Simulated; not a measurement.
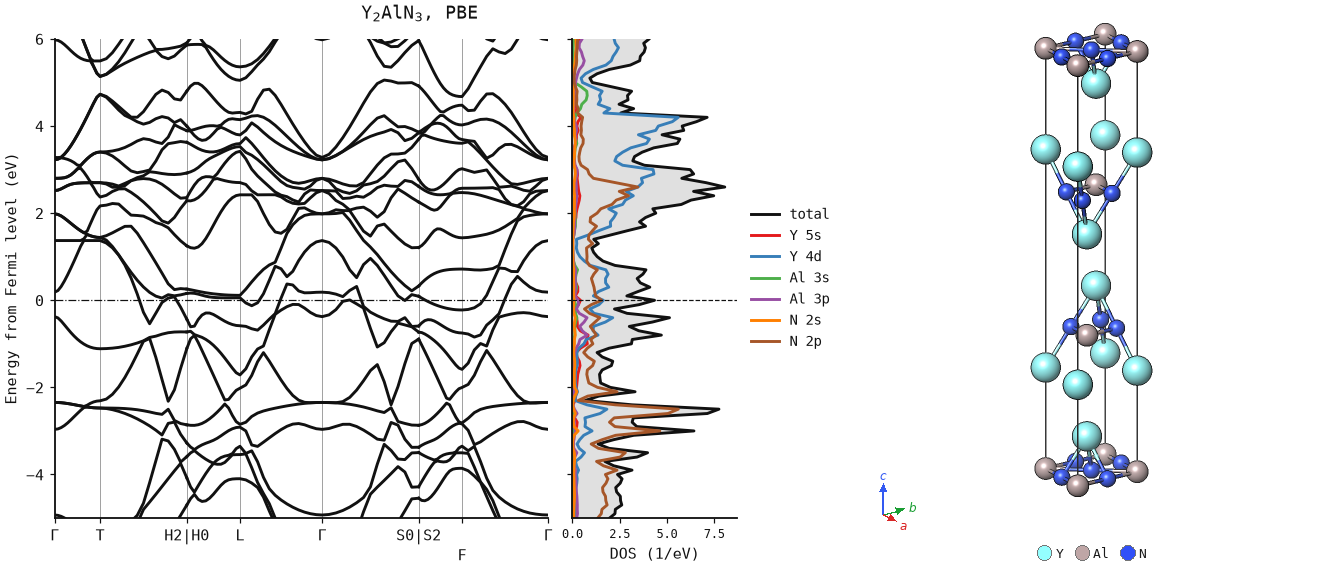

Band structure and density of states, beside the structure. Energies are counted from the Fermi level. The partial curves are projected on Löwdin-orthogonalised atomic shells.

System: Y2AlN3, space group R-3m (No. 166), 6 atoms in the cell.

```
Y Al N
1.0
     2.18279    1.26023    6.72187
    -2.18279    1.26023    6.72187
     0.00000   -2.52047    6.72187
Y Al N
2 1 3
Direct
  0.24051 0.24051 0.24051
  0.75949 0.75949 0.75949
  0.00000 0.00000 0.00000
  0.50000 0.50000 0.00000
  0.00000 0.50000 0.50000
  0.50000 0.00000 0.50000
```

Method: DFT PBE, scalar-relativistic, plane waves, PAW, no spin polarisation, 12×12×12 k mesh.

Q: Does this material conduct, going by its bands?

A: A metal: bands cross the Fermi level along this path.

Q: What is the density of states at the Fermi level?

A: The density of states at the Fermi level is about 3.3 per eV and cell (mean within 0.25 eV), or 0.55 per atom.

Q: Which levels at L lie nearest to the Fermi level?

A: At L the nearest levels lie 0.58 eV below and 0.06 eV above the Fermi level.

Q: Which states dominate at the Fermi level?

A: By projected weight, the states within 0.3 eV of the Fermi level are Y 4d (40 %) and N 2p (35 %).

The structure is an invented one, so it need not be a known or stable phase.

Cost: the PBE single point behind this (6 atoms in its input) needed 2.5 min of wall time on one thread of Intel Xeon Platinum 8488C (Sapphire Rapids), with a peak memory of 1.1 GiB. The command was `dft run input.yaml --threads 1 --pin off --max-ram 2560MiB --backend cpu --events-out ev --progress --plain --runs-dir out`. The host was shared, so the time is rough. The program was a development build.
